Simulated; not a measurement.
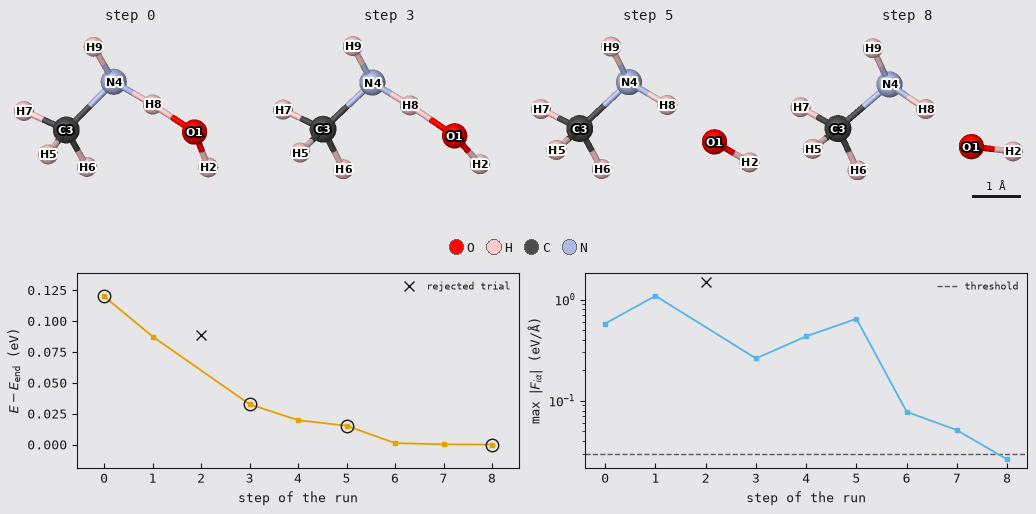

Frames of a relaxation of CH₆NO (charge −1) (coarse preliminary run), marked on the history of the run. The picture is a ball-and-stick view, seen at a tilt.

These are results of RKS PBE-D4/def2-SVPD, not measurements.

The input:
```yaml
crystal:
  periodic: [false, false, false]
  atoms:
    - {symbol: O, position_ang: [-0.250000, 0.358500, -2.162400]}
    - {symbol: H, position_ang: [-0.093500, -0.578000, -2.323200]}
    - {symbol: C, position_ang: [0.390200, -0.272500, 0.963400]}
    - {symbol: N, position_ang: [-0.786200, 0.266700, 0.336600]}
    - {symbol: H, position_ang: [1.353400, 0.184700, 0.648800]}
    - {symbol: H, position_ang: [0.450200, -1.343000, 0.728800]}
    - {symbol: H, position_ang: [0.350500, -0.186400, 2.069500]}
    - {symbol: H, position_ang: [-0.561000, 0.314900, -0.850000]}
    - {symbol: H, position_ang: [-0.853600, 1.255100, 0.588700]}
basis:
  gaussian: {orbitals: def2-SVPD}
total_charge: -1
hamiltonian: {xc: pbe, dispersion: d4}
relax: {f_tol: 0.03, max_steps: 250}
```

Command:
```bash
dft run in.yaml --threads 4 --pin off --events-out ev --progress --plain --max-ram 9574MiB
```

**Describe the path.**

The largest move after the best rigid fit is that of H2, 0.69 Å. Largest moves by element: H 0.69 Å, O 0.31 Å, C 0.12 Å, N 0.07 Å. Some distances before and after: O1–H8 1.349 → 1.579 Å, N4–H8 1.209 → 1.104 Å, C3–H6 1.098 → 1.111 Å, C3–H5 1.112 → 1.125 Å. Among the angles between lasting bonds that change: H8–N4–H9 102.5° → 105.0°, C3–N4–H8 106.9° → 108.9°. After 7 accepted moves (8 points after the start) the energy has fallen by 0.120 eV. Largest force component: 0.58 eV/Å at the start, 0.026 eV/Å at the end. The line search rejected the trial step at point 2 of the run. Cost: 13 s on 4 threads of Arm Neoverse N1 (shared host). From step 0 to 3: H2 moves most (0.27 Å), energy −0.087 eV. From step 3 to 5: H2 moves most (0.25 Å), energy −0.017 eV. From step 5 to 8: H2 moves most (0.24 Å), energy −0.015 eV.
